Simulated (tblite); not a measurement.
Geometry relaxation of C₃H₉FSi (part 2 of 4)

Continued. System: C₃H₉FSi, SMILES C[Si](C)(C)F. Method: GFN2-xTB geometry optimisation, gas phase (tblite 0.8.0). 

Geometry of the input (Å):
```
C  -1.4402  1.0874  0.0078
Si -0.0165  -0.0114  0.0340
C  1.6713  0.6970  0.3166
C  -0.2075  -1.8160  -0.1127
H  -1.2316  2.0140  -0.5324
H  -1.6887  1.4047  1.0436
H  -2.3560  0.6210  -0.4108
H  1.9811  1.1961  -0.6270
H  2.4196  -0.0528  0.5818
H  1.6156  1.5014  1.0776
H  0.6779  -2.3107  -0.5395
H  -1.1185  -2.1199  -0.6502
H  -0.3209  -2.2344  0.9508
F  0.1763  0.0690  -1.7049
```

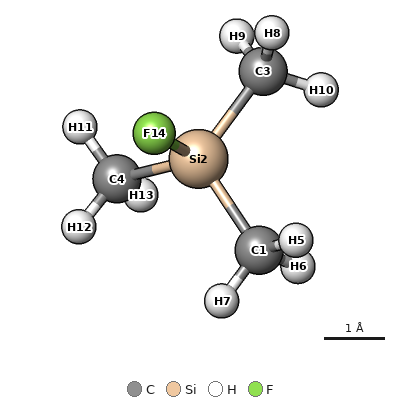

The geometry at step 38 of the log (ball-and-stick view, seen at a tilt; atoms are numbered from 1 in the order of the input).

Trajectory as extended XYZ, continued
```
14
Properties=species:S:1:pos:R:3:forces:R:3 step=25 energy=-476.70543
C    -1.4492    1.0960    0.0204    0.0090  -0.0090  -0.0110
Si    0.0453    0.0196   -0.4363    0.0110  -0.0130  -0.0240
C     1.6613    0.7129    0.2872   -0.0050  -0.0050  -0.0080
C    -0.2078   -1.8223   -0.0563   -0.0010   0.0140  -0.0150
H    -1.3641    2.0799   -0.4317   -0.0050   0.0090   0.0030
H    -1.5345    1.2332    1.0933   -0.0060  -0.0060   0.0120
H    -2.3773    0.6549   -0.3296   -0.0140   0.0000  -0.0100
H     2.2009    1.2856   -0.4612   -0.0040   0.0030  -0.0030
H     2.3233   -0.0742    0.6358   -0.0040  -0.0040  -0.0200
H     1.4711    1.3722    1.1286    0.0060  -0.0010   0.0010
H     0.6274   -2.4118   -0.4254   -0.0140   0.0080   0.0120
H    -1.1077   -2.1966   -0.5365    0.0080  -0.0050   0.0140
H    -0.2989   -2.0083    1.0086   -0.0030  -0.0070   0.0100
F     0.1721    0.1043   -2.0622    0.0240   0.0160   0.0370
14
Properties=species:S:1:pos:R:3:forces:R:3 step=26 energy=-476.70558
C    -1.4493    1.0958    0.0199    0.0110  -0.0140  -0.0120
Si    0.0447    0.0196   -0.4378    0.0200  -0.0130  -0.0270
C     1.6605    0.7128    0.2859   -0.0010  -0.0080   0.0000
C    -0.2080   -1.8223   -0.0558   -0.0010   0.0250  -0.0190
H    -1.3651    2.0804   -0.4302   -0.0020   0.0140  -0.0010
H    -1.5332    1.2307    1.0929   -0.0100  -0.0020   0.0230
H    -2.3774    0.6550   -0.3297   -0.0220  -0.0030  -0.0130
H     2.2017    1.2865   -0.4603   -0.0070   0.0040  -0.0130
H     2.3218   -0.0747    0.6342    0.0030  -0.0130  -0.0180
H     1.4706    1.3704    1.1282    0.0000   0.0070   0.0100
H     0.6275   -2.4119   -0.4240   -0.0180   0.0070   0.0120
H    -1.1084   -2.1971   -0.5348    0.0110  -0.0070   0.0110
H    -0.2991   -2.0063    1.0093   -0.0020  -0.0080   0.0130
F     0.1753    0.1066   -2.0631    0.0180   0.0110   0.0340
14
Properties=species:S:1:pos:R:3:forces:R:3 step=28 energy=-476.70591
C    -1.4496    1.0948    0.0188   -0.0010  -0.0100  -0.0010
Si    0.0442    0.0191   -0.4395    0.0160   0.0090   0.0000
C     1.6590    0.7122    0.2836    0.0150  -0.0020   0.0150
C    -0.2089   -1.8216   -0.0546   -0.0030   0.0220  -0.0010
H    -1.3659    2.0813   -0.4278   -0.0010   0.0040  -0.0020
H    -1.5328    1.2265    1.0926   -0.0120  -0.0030   0.0140
H    -2.3783    0.6548   -0.3311   -0.0140   0.0030  -0.0120
H     2.2005    1.2878   -0.4607   -0.0100   0.0040  -0.0230
H     2.3197   -0.0764    0.6292    0.0180  -0.0220  -0.0110
H     1.4715    1.3677    1.1278   -0.0070   0.0110   0.0180
H     0.6274   -2.4105   -0.4211   -0.0150  -0.0050   0.0040
H    -1.1094   -2.1980   -0.5312    0.0060  -0.0120  -0.0020
H    -0.2998   -2.0047    1.0111    0.0030   0.0020   0.0060
F     0.1842    0.1125   -2.0622    0.0070   0.0000  -0.0050
14
Properties=species:S:1:pos:R:3:forces:R:3 step=29 energy=-476.70604
C    -1.4500    1.0944    0.0186   -0.0100  -0.0020   0.0040
Si    0.0443    0.0189   -0.4389    0.0070   0.0200   0.0130
C     1.6589    0.7121    0.2834    0.0190   0.0030   0.0150
C    -0.2094   -1.8212   -0.0540   -0.0030   0.0090   0.0080
H    -1.3657    2.0814   -0.4276   -0.0020  -0.0050   0.0020
H    -1.5342    1.2260    1.0928   -0.0110  -0.0060  -0.0010
H    -2.3789    0.6549   -0.3324   -0.0040   0.0070  -0.0070
H     2.1988    1.2878   -0.4622   -0.0090   0.0020  -0.0170
H     2.3200   -0.0772    0.6268    0.0190  -0.0170  -0.0070
H     1.4729    1.3677    1.1280   -0.0050   0.0030   0.0150
H     0.6270   -2.4097   -0.4206   -0.0090  -0.0100   0.0010
H    -1.1095   -2.1983   -0.5306    0.0020  -0.0110  -0.0050
H    -0.3002   -2.0059    1.0117    0.0030   0.0090   0.0000
F     0.1878    0.1146   -2.0606    0.0030  -0.0040  -0.0190
14
Properties=species:S:1:pos:R:3:forces:R:3 step=31 energy=-476.70621
C    -1.4511    1.0940    0.0188   -0.0120   0.0070   0.0040
Si    0.0447    0.0196   -0.4370   -0.0030   0.0130   0.0110
C     1.6600    0.7122    0.2841    0.0120   0.0040   0.0030
C    -0.2101   -1.8206   -0.0528   -0.0010  -0.0080   0.0060
H    -1.3655    2.0810   -0.4276   -0.0030  -0.0070   0.0080
H    -1.5374    1.2259    1.0932   -0.0100  -0.0090  -0.0150
H    -2.3798    0.6554   -0.3347    0.0050   0.0050  -0.0020
H     2.1960    1.2876   -0.4651   -0.0060   0.0010   0.0020
H     2.3219   -0.0786    0.6234    0.0140   0.0030  -0.0010
H     1.4751    1.3683    1.1291    0.0090  -0.0120   0.0030
H     0.6258   -2.4090   -0.4203    0.0000  -0.0080   0.0010
H    -1.1092   -2.1991   -0.5304   -0.0030   0.0000  -0.0020
H    -0.3007   -2.0080    1.0126    0.0020   0.0190  -0.0070
F     0.1922    0.1168   -2.0586   -0.0030  -0.0070  -0.0110
14
Properties=species:S:1:pos:R:3:forces:R:3 step=32 energy=-476.70626
C    -1.4516    1.0939    0.0188   -0.0060   0.0050   0.0000
Si    0.0448    0.0203   -0.4369   -0.0030   0.0000   0.0020
C     1.6607    0.7123    0.2843    0.0030  -0.0010  -0.0020
C    -0.2104   -1.8203   -0.0525    0.0000  -0.0080  -0.0010
H    -1.3659    2.0809   -0.4271   -0.0020  -0.0010   0.0070
H    -1.5382    1.2251    1.0931   -0.0110  -0.0070  -0.0090
H    -2.3802    0.6558   -0.3353    0.0030   0.0010  -0.0030
H     2.1956    1.2879   -0.4656   -0.0030   0.0010   0.0070
H     2.3227   -0.0792    0.6224    0.0110   0.0110  -0.0010
H     1.4754    1.3680    1.1297    0.0150  -0.0140   0.0020
H     0.6253   -2.4094   -0.4199    0.0020  -0.0040   0.0020
H    -1.1091   -2.1997   -0.5302   -0.0030   0.0060   0.0010
H    -0.3007   -2.0073    1.0129    0.0000   0.0180  -0.0040
F     0.1933    0.1172   -2.0589   -0.0050  -0.0070   0.0010
14
Properties=species:S:1:pos:R:3:forces:R:3 step=34 energy=-476.70637
C    -1.4526    1.0936    0.0182    0.0070  -0.0050  -0.0070
Si    0.0451    0.0215   -0.4379   -0.0010  -0.0200  -0.0120
C     1.6618    0.7121    0.2841   -0.0130  -0.0110  -0.0070
C    -0.2107   -1.8196   -0.0524    0.0030   0.0030  -0.0110
H    -1.3673    2.0813   -0.4251    0.0000   0.0120   0.0010
H    -1.5389    1.2217    1.0923   -0.0130  -0.0020   0.0100
H    -2.3810    0.6564   -0.3364   -0.0040  -0.0070  -0.0100
H     2.1954    1.2891   -0.4655    0.0010   0.0050   0.0090
H     2.3240   -0.0802    0.6203    0.0090   0.0140  -0.0040
H     1.4758    1.3654    1.1309    0.0190  -0.0090   0.0040
H     0.6244   -2.4105   -0.4181    0.0030   0.0030   0.0020
H    -1.1095   -2.2006   -0.5288   -0.0020   0.0130   0.0030
H    -0.3005   -2.0028    1.0135   -0.0030   0.0100   0.0060
F     0.1956    0.1180   -2.0604   -0.0080  -0.0060   0.0150
14
Properties=species:S:1:pos:R:3:forces:R:3 step=35 energy=-476.70647
C    -1.4534    1.0932    0.0176    0.0140  -0.0110  -0.0080
Si    0.0453    0.0221   -0.4388    0.0010  -0.0250  -0.0150
C     1.6625    0.7116    0.2837   -0.0180  -0.0140  -0.0070
C    -0.2109   -1.8190   -0.0524    0.0040   0.0110  -0.0110
H    -1.3683    2.0819   -0.4232    0.0010   0.0160  -0.0020
H    -1.5403    1.2187    1.0917   -0.0120   0.0010   0.0200
H    -2.3817    0.6567   -0.3377   -0.0050  -0.0100  -0.0150
H     2.1948    1.2903   -0.4653    0.0040   0.0080   0.0080
H     2.3256   -0.0806    0.6181    0.0070   0.0100  -0.0070
H     1.4771    1.3628    1.1321    0.0160  -0.0030   0.0070
H     0.6239   -2.4113   -0.4165    0.0030   0.0060   0.0010
H    -1.1101   -2.2009   -0.5275   -0.0020   0.0150   0.0030
H    -0.3004   -1.9986    1.0139   -0.0050   0.0020   0.0110
F     0.1976    0.1186   -2.0611   -0.0100  -0.0050   0.0160
14
Properties=species:S:1:pos:R:3:forces:R:3 step=37 energy=-476.70670
C    -1.4555    1.0923    0.0164    0.0120  -0.0110  -0.0030
Si    0.0454    0.0223   -0.4389    0.0020  -0.0060  -0.0040
C     1.6637    0.7100    0.2831   -0.0070  -0.0050  -0.0030
C    -0.2116   -1.8178   -0.0520    0.0020   0.0140   0.0020
H    -1.3697    2.0833   -0.4196    0.0030   0.0060  -0.0010
H    -1.5472    1.2131    1.0910   -0.0040   0.0000   0.0130
H    -2.3831    0.6569   -0.3431    0.0070  -0.0080  -0.0200
H     2.1913    1.2927   -0.4660    0.0070   0.0130   0.0040
H     2.3317   -0.0805    0.6117    0.0000  -0.0060  -0.0140
H     1.4839    1.3573    1.1355    0.0000   0.0030   0.0070
H     0.6229   -2.4121   -0.4136    0.0020   0.0070   0.0010
H    -1.1114   -2.2001   -0.5252   -0.0020   0.0120   0.0030
H    -0.3009   -1.9915    1.0153   -0.0070  -0.0150   0.0120
F     0.2024    0.1197   -2.0601   -0.0150  -0.0030   0.0020
14
Properties=species:S:1:pos:R:3:forces:R:3 step=38 energy=-476.70677
C    -1.4560    1.0920    0.0164    0.0050  -0.0040   0.0000
Si    0.0453    0.0219   -0.4378    0.0030   0.0070   0.0040
C     1.6640    0.7096    0.2832    0.0030   0.0040  -0.0010
C    -0.2117   -1.8177   -0.0516    0.0000   0.0070   0.0090
H    -1.3695    2.0834   -0.4193    0.0020  -0.0020   0.0030
H    -1.5503    1.2128    1.0911    0.0000  -0.0030   0.0000
H    -2.3831    0.6568   -0.3453    0.0130  -0.0050  -0.0160
H     2.1898    1.2931   -0.4666    0.0060   0.0130   0.0040
H     2.3339   -0.0801    0.6097   -0.0040  -0.0100  -0.0140
H     1.4867    1.3566    1.1365   -0.0070  -0.0010   0.0040
H     0.6227   -2.4117   -0.4135    0.0010   0.0050   0.0020
H    -1.1117   -2.1992   -0.5252   -0.0020   0.0090   0.0030
H    -0.3014   -1.9916    1.0158   -0.0060  -0.0160   0.0060
F     0.2031    0.1197   -2.0587   -0.0150  -0.0030  -0.0040
14
Properties=species:S:1:pos:R:3:forces:R:3 step=40 energy=-476.70693
C    -1.4566    1.0915    0.0165   -0.0090   0.0120   0.0040
Si    0.0453    0.0217   -0.4354    0.0060   0.0220   0.0130
C     1.6648    0.7093    0.2834    0.0210   0.0190   0.0000
C    -0.2120   -1.8172   -0.0502   -0.0040  -0.0100   0.0170
H    -1.3688    2.0834   -0.4189    0.0030  -0.0130   0.0100
H    -1.5560    1.2126    1.0914    0.0040  -0.0110  -0.0240
H    -2.3820    0.6561   -0.3505    0.0190   0.0000  -0.0050
H     2.1877    1.2948   -0.4673    0.0020   0.0110   0.0060
H     2.3376   -0.0800    0.6052   -0.0110  -0.0110  -0.0120
H     1.4916    1.3556    1.1385   -0.0130  -0.0130  -0.0040
H     0.6225   -2.4106   -0.4135   -0.0040   0.0040   0.0070
H    -1.1120   -2.1967   -0.5253    0.0010   0.0040   0.0050
H    -0.3028   -1.9939    1.0171   -0.0020  -0.0110  -0.0090
F     0.2024    0.1191   -2.0563   -0.0140  -0.0030  -0.0080
14
Properties=species:S:1:pos:R:3:forces:R:3 step=41 energy=-476.70714
C    -1.4573    1.0906    0.0162   -0.0190   0.0250   0.0060
Si    0.0458    0.0224   -0.4338    0.0100   0.0260   0.0180
C     1.6664    0.7092    0.2831    0.0320   0.0280  -0.0010
C    -0.2123   -1.8160   -0.0481   -0.0070  -0.0230   0.0200
H    -1.3688    2.0837   -0.4168    0.0050  -0.0170   0.0130
H    -1.5623    1.2098    1.0911    0.0050  -0.0180  -0.0400
H    -2.3802    0.6552   -0.3579    0.0210   0.0030   0.0060
H     2.1862    1.2985   -0.4671   -0.0020   0.0080   0.0080
H     2.3417   -0.0809    0.5983   -0.0160  -0.0070  -0.0090
H     1.4965    1.3523    1.1416   -0.0150  -0.0230  -0.0100
H     0.6219   -2.4097   -0.4120   -0.0100   0.0040   0.0110
H    -1.1128   -2.1938   -0.5241    0.0050   0.0010   0.0050
H    -0.3045   -1.9943    1.0192    0.0040  -0.0050  -0.0200
F     0.2016    0.1185   -2.0549   -0.0120  -0.0030  -0.0070
14
Properties=species:S:1:pos:R:3:forces:R:3 step=42 energy=-476.70752
C    -1.4588    1.0886    0.0149   -0.0280   0.0370   0.0050
Si    0.0474    0.0243   -0.4322    0.0150   0.0240   0.0210
C     1.6699    0.7090    0.2818    0.0410   0.0340   0.0000
C    -0.2132   -1.8129   -0.0439   -0.0120  -0.0340   0.0220
H    -1.3696    2.0848   -0.4111    0.0100  -0.0160   0.0130
H    -1.5734    1.2014    1.0899    0.0030  -0.0260  -0.0550
H    -2.3767    0.6535   -0.3721    0.0210   0.0070   0.0210
H     2.1840    1.3070   -0.4657   -0.0060   0.0060   0.0090
H     2.3490   -0.0834    0.5837   -0.0220   0.0020  -0.0060
H     1.5049    1.3438    1.1478   -0.0160  -0.0350  -0.0160
H     0.6202   -2.4084   -0.4075   -0.0180   0.0050   0.0160
H    -1.1146   -2.1883   -0.5203    0.0100  -0.0030   0.0020
H    -0.3077   -1.9918    1.0233    0.0120   0.0020  -0.0270
F     0.2006    0.1178   -2.0539   -0.0090  -0.0030  -0.0040
14
Properties=species:S:1:pos:R:3:forces:R:3 step=44 energy=-476.70852
C    -1.4629    1.0833    0.0090   -0.0110   0.0320  -0.0050
Si    0.0527    0.0314   -0.4337    0.0100  -0.0020   0.0090
C     1.6802    0.7088    0.2762    0.0170   0.0180   0.0000
C    -0.2158   -1.8030   -0.0330   -0.0120  -0.0190   0.0120
H    -1.3745    2.0895   -0.3905    0.0210   0.0020  -0.0010
H    -1.5981    1.1695    1.0834   -0.0090  -0.0270  -0.0360
H    -2.3677    0.6493   -0.4083    0.0040   0.0120   0.0350
H     2.1816    1.3335   -0.4579   -0.0100   0.0020   0.0080
H     2.3649   -0.0920    0.5426   -0.0150   0.0230  -0.0030
H     1.5219    1.3136    1.1646   -0.0080  -0.0360  -0.0150
H     0.6141   -2.4069   -0.3902   -0.0190   0.0040   0.0110
H    -1.1201   -2.1758   -0.5057    0.0110  -0.0090  -0.0150
H    -0.3146   -1.9734    1.0346    0.0220   0.0030  -0.0020
F     0.2001    0.1177   -2.0564   -0.0010  -0.0020   0.0040
14
Properties=species:S:1:pos:R:3:forces:R:3 step=45 energy=-476.70880
C    -1.4641    1.0820    0.0066    0.0100   0.0140  -0.0080
Si    0.0545    0.0336   -0.4360    0.0030  -0.0100   0.0010
C     1.6831    0.7087    0.2739   -0.0060   0.0040  -0.0050
C    -0.2168   -1.7999   -0.0302   -0.0080  -0.0030   0.0070
H    -1.3767    2.0916   -0.3833    0.0230   0.0120  -0.0080
H    -1.6035    1.1574    1.0805   -0.0120  -0.0170  -0.0090
H    -2.3660    0.6488   -0.4167   -0.0080   0.0090   0.0210
H     2.1817    1.3415   -0.4546   -0.0080   0.0050   0.0020
H     2.3682   -0.0943    0.5309    0.0000   0.0160  -0.0030
H     1.5252    1.3026    1.1689   -0.0070  -0.0190  -0.0010
H     0.6116   -2.4074   -0.3837   -0.0100   0.0030   0.0040
H    -1.1216   -2.1737   -0.5006    0.0050  -0.0070  -0.0190
H    -0.3156   -1.9642    1.0378    0.0180  -0.0040   0.0150
F     0.2017    0.1186   -2.0587    0.0000  -0.0030   0.0040
14
Properties=species:S:1:pos:R:3:forces:R:3 step=47 energy=-476.70901
C    -1.4654    1.0811    0.0038    0.0110  -0.0070  -0.0060
Si    0.0560    0.0353   -0.4370   -0.0070  -0.0080  -0.0050
C     1.6859    0.7083    0.2714   -0.0140  -0.0080  -0.0030
C    -0.2185   -1.7968   -0.0265   -0.0020   0.0060   0.0020
H    -1.3775    2.0942   -0.3763    0.0210   0.0110  -0.0070
H    -1.6124    1.1443    1.0771   -0.0030  -0.0020   0.0080
H    -2.3647    0.6490   -0.4262   -0.0060   0.0140   0.0030
H     2.1796    1.3501   -0.4521   -0.0060   0.0120  -0.0020
H     2.3737   -0.0956    0.5168    0.0090   0.0060  -0.0060
H     1.5310    1.2903    1.1741   -0.0110  -0.0010   0.0100
H     0.6085   -2.4074   -0.3769    0.0030  -0.0010  -0.0020
H    -1.1232   -2.1713   -0.4964    0.0000  -0.0050  -0.0110
H    -0.3162   -1.9557    1.0424    0.0070  -0.0110   0.0180
F     0.2050    0.1198   -2.0595   -0.0010  -0.0050   0.0010
14
Properties=species:S:1:pos:R:3:forces:R:3 step=48 energy=-476.70911
C    -1.4658    1.0809    0.0027    0.0050  -0.0100  -0.0020
Si    0.0565    0.0357   -0.4362   -0.0100  -0.0050  -0.0050
C     1.6871    0.7083    0.2705   -0.0110  -0.0080  -0.0010
C    -0.2195   -1.7958   -0.0242    0.0020   0.0020  -0.0010
H    -1.3763    2.0953   -0.3740    0.0160   0.0040  -0.0020
H    -1.6180    1.1393    1.0756    0.0060   0.0060   0.0090
H    -2.3636    0.6494   -0.4310   -0.0040   0.0180  -0.0060
H     2.1778    1.3542   -0.4514   -0.0080   0.0140  -0.0010
H     2.3769   -0.0954    0.5099    0.0110   0.0010  -0.0070
H     1.5343    1.2850    1.1767   -0.0130   0.0030   0.0110
H     0.6071   -2.4067   -0.3745    0.0090  -0.0040  -0.0030
H    -1.1236   -2.1697   -0.4957   -0.0010  -0.0050   0.0000
H    -0.3164   -1.9546    1.0449   -0.0010  -0.0100   0.0090
F     0.2053    0.1196   -2.0587   -0.0010  -0.0070  -0.0010
14
Properties=species:S:1:pos:R:3:forces:R:3 step=50 energy=-476.70926
C    -1.4653    1.0814    0.0023   -0.0050   0.0010   0.0040
Si    0.0562    0.0350   -0.4338   -0.0040  -0.0030  -0.0010
C     1.6872    0.7087    0.2702   -0.0010   0.0020   0.0020
C    -0.2201   -1.7961   -0.0220    0.0080  -0.0110  -0.0030
H    -1.3723    2.0959   -0.3745    0.0090  -0.0080   0.0090
H    -1.6224    1.1388    1.0748    0.0150   0.0130   0.0020
H    -2.3624    0.6511   -0.4340   -0.0050   0.0200  -0.0140
H     2.1753    1.3576   -0.4513   -0.0150   0.0100   0.0050
H     2.3798   -0.0940    0.5056    0.0080   0.0000  -0.0060
H     1.5357    1.2829    1.1786   -0.0120  -0.0020   0.0030
H     0.6068   -2.4057   -0.3744    0.0090  -0.0060  -0.0010
H    -1.1233   -2.1683   -0.4972    0.0010  -0.0070   0.0180
H    -0.3163   -1.9592    1.0471   -0.0080  -0.0010  -0.0140
F     0.2029    0.1176   -2.0566    0.0020  -0.0090  -0.0030
14
Properties=species:S:1:pos:R:3:forces:R:3 step=51 energy=-476.70936
C    -1.4646    1.0819    0.0025   -0.0090   0.0100   0.0070
Si    0.0556    0.0341   -0.4328    0.0020  -0.0040   0.0020
C     1.6865    0.7090    0.2704    0.0040   0.0080   0.0040
C    -0.2200   -1.7971   -0.0215    0.0090  -0.0180  -0.0040
H    -1.3691    2.0958   -0.3758    0.0040  -0.0120   0.0140
H    -1.6224    1.1408    1.0749    0.0180   0.0140  -0.0030
H    -2.3623    0.6530   -0.4338   -0.0060   0.0190  -0.0150
H     2.1739    1.3585   -0.4514   -0.0200   0.0060   0.0090
H     2.3804   -0.0928    0.5056    0.0020   0.0040  -0.0060
H     1.5342    1.2835    1.1789   -0.0080  -0.0080  -0.0050
H     0.6074   -2.4054   -0.3755    0.0060  -0.0060   0.0010
H    -1.1228   -2.1685   -0.4985    0.0030  -0.0090   0.0230
H    -0.3159   -1.9631    1.0473   -0.0100   0.0050  -0.0240
F     0.2009    0.1159   -2.0557    0.0030  -0.0090  -0.0040
```

The GFN2-xTB geometry optimisation behind this (14 atoms in its input) took 0.81 s (wall time) on one thread of Arm Neoverse V2. The host was shared, so the time is rough.
